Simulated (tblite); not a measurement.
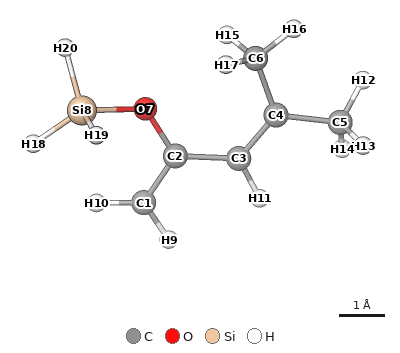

Starting structure of C6H12OSi. A ball-and-stick model, seen at a tilt.

Computed with GFN2-xTB geometry optimisation, gas phase in tblite 0.8.0.

```xyz
20

C     1.3604   -1.7025   -1.0520
C     0.6505   -0.8287   -0.3495
C    -0.6163   -0.4092   -0.8975
C    -1.4280    0.4661   -0.3040
C    -2.7079    0.8177   -0.9550
C    -1.1229    1.0859    1.0100
O     1.1696   -0.4006    0.8452
Si    2.8214   -0.1795    1.2591
H     0.9210   -2.0314   -2.0012
H     2.3013   -2.0570   -0.6895
H    -0.9664   -0.8064   -1.8715
H    -3.4919    1.0830   -0.2366
H    -2.6039    1.6325   -1.6746
H    -3.0308   -0.1399   -1.4628
H    -1.0942    0.2654    1.7807
H    -1.9093    1.8215    1.3119
H    -0.1050    1.5482    1.0613
H     3.6595   -1.3419    0.9867
H     3.3407    1.0045    0.5392
H     2.8469    0.1831    2.6970
```

Question: Predict the outcome.

Answer: The largest move after the best rigid fit is that of H18, 1.11 Å. By element the largest moves are H 1.11 Å, O 0.38 Å, C 0.27 Å, Si 0.16 Å. Near-neighbour distances that change, for instance: O7–Si8 1.717 → 1.620 Å, C5–H14 1.131 → 1.087 Å, C6–H16 1.118 → 1.088 Å, C3–H11 1.109 → 1.082 Å. Bond angles that change, for instance: C3–C2–O7 124.9° → 116.5°, C4–C5–H14 104.1° → 111.7°, C2–C3–H11 120.5° → 112.9°. Among other motions, groups turn about C4–C5 by about 35°, C2–O7 by about 35°. The energy falls by 14.8 kcal/mol in 145 geometry steps.

Step by step:

```json
{"step": "0", "E − E(0), kcal/mol": "0.00"}
{"step": "1", "E − E(0), kcal/mol": "-4.44"}
{"step": "2", "E − E(0), kcal/mol": "-6.42"}
{"step": "3", "E − E(0), kcal/mol": "-7.68"}
{"step": "4", "E − E(0), kcal/mol": "-9.43"}
{"step": "5", "E − E(0), kcal/mol": "-10.12"}
{"step": "6", "E − E(0), kcal/mol": "-10.64"}
{"step": "7", "E − E(0), kcal/mol": "-11.06"}
{"step": "8", "E − E(0), kcal/mol": "-11.40"}
{"step": "9", "E − E(0), kcal/mol": "-11.61"}
{"step": "10", "E − E(0), kcal/mol": "-11.79"}
{"step": "17", "E − E(0), kcal/mol": "-12.77"}
{"step": "24", "E − E(0), kcal/mol": "-13.01"}
{"step": "31", "E − E(0), kcal/mol": "-13.33"}
{"step": "38", "E − E(0), kcal/mol": "-13.63"}
{"step": "46", "E − E(0), kcal/mol": "-13.85"}
{"step": "53", "E − E(0), kcal/mol": "-14.09"}
{"step": "60", "E − E(0), kcal/mol": "-14.18"}
{"step": "67", "E − E(0), kcal/mol": "-14.27"}
{"step": "74", "E − E(0), kcal/mol": "-14.34"}
{"step": "81", "E − E(0), kcal/mol": "-14.39"}
{"step": "88", "E − E(0), kcal/mol": "-14.47"}
{"step": "95", "E − E(0), kcal/mol": "-14.57"}
{"step": "102", "E − E(0), kcal/mol": "-14.61"}
{"step": "109", "E − E(0), kcal/mol": "-14.67"}
{"step": "117", "E − E(0), kcal/mol": "-14.74"}
{"step": "124", "E − E(0), kcal/mol": "-14.77"}
{"step": "131", "E − E(0), kcal/mol": "-14.78"}
{"step": "138", "E − E(0), kcal/mol": "-14.79"}
{"step": "145", "E − E(0), kcal/mol": "-14.79"}
```

Final geometry:

```xyz
20

C     1.4903   -1.6204   -1.2765
C     0.7901   -0.7545   -0.5388
C    -0.5752   -0.3926   -0.8944
C    -1.4068    0.4478   -0.2686
C    -2.7856    0.6862   -0.8036
C    -1.0702    1.2160    0.9740
O     1.3011   -0.1685    0.5693
Si    2.7171   -0.2630    1.3508
H     1.0656   -2.0741   -2.1518
H     2.4989   -1.8877   -1.0182
H    -0.9250   -0.8925   -1.7877
H    -3.5291    0.3994   -0.0597
H    -2.9243    1.7464   -1.0155
H    -2.9666    0.1203   -1.7136
H    -0.7431    0.5465    1.7663
H    -1.9341    1.7780    1.3212
H    -0.2548    1.9116    0.7826
H     2.9809   -1.6264    1.8162
H     3.8270    0.1780    0.5037
H     2.4388    0.6602    2.4414
```

After the run, drawn alike:

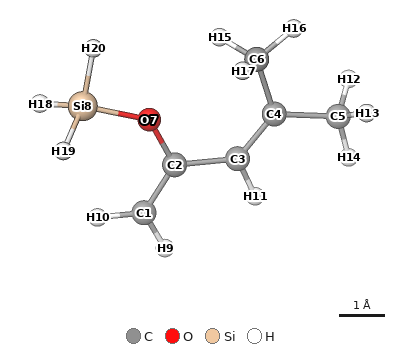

Timing: the GFN2-xTB geometry optimisation behind this (20 atoms in its input) took 1.4 s on one thread of Intel Xeon at 2.7 GHz, with a peak memory of 0.18 GiB. The host was shared with other jobs, which can slow a run.
